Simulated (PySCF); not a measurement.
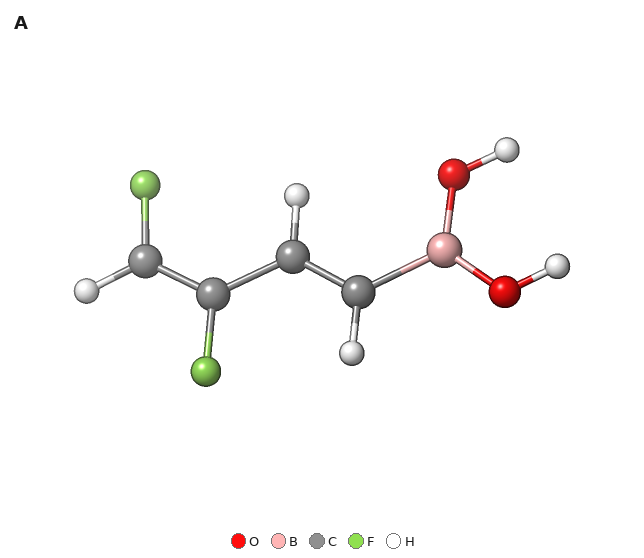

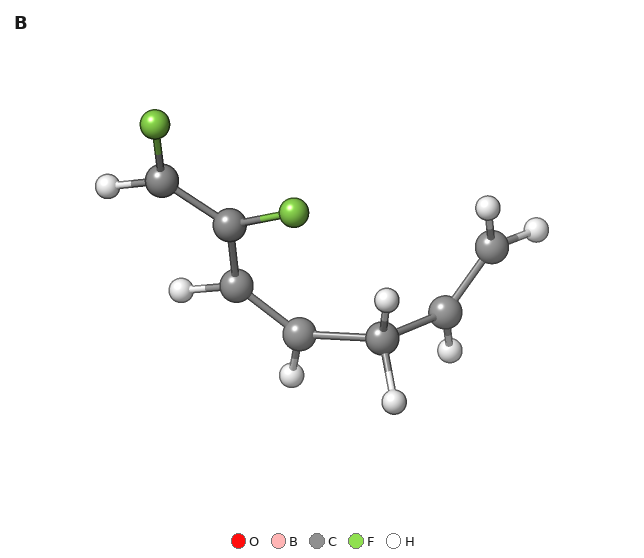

Two related species, optimised with GFN2-xTB; properties computed with PySCF 2.14.0. Both: charge 0, singlet.

What are A and B?

Answer. A is C4H5BF2O2 (OB(O)/C=C/C(F)=C\F), B is C7H8F2 (C=CC/C=C\C(F)=C\F).

Compare them. With CAM-B3LYP/def2-SVPD: dipole moment (D), HOMO–LUMO gap (eV), HOMO energy (Kohn–Sham orbital) (eV), lowest vertical singlet excitation (eV), mean static polarisability (bohr³).

| quantity | A | B |
| --- | --- | --- |
| dipole moment (D) | 2.79 | 2.60 |
| HOMO–LUMO gap (eV) | 7.61 | 8.06 |
| HOMO energy (Kohn–Sham orbital) (eV) | −8.12 | −8.00 |
| lowest vertical singlet excitation (eV) | 5.26 | 5.70 |
| mean static polarisability (bohr³) | 79.3 | 92.0 |

Each is one conformer, and no frequency run is at hand to confirm it as a minimum.

The geometry is semi-empirical. Around B such bond lengths and angles can be off by a tenth of an ångström or more and by several degrees, and values that hang on the shape move with them.

Run times: of two timed runs behind this (TDDFT CAM-B3LYP/def2-SVPD; inputs of 14 to 17 atoms), the shorter took 1.7 min of wall time and the longer 2.5 min, on one thread of Arm Neoverse N1. The hosts were shared with other jobs, which can slow a run.
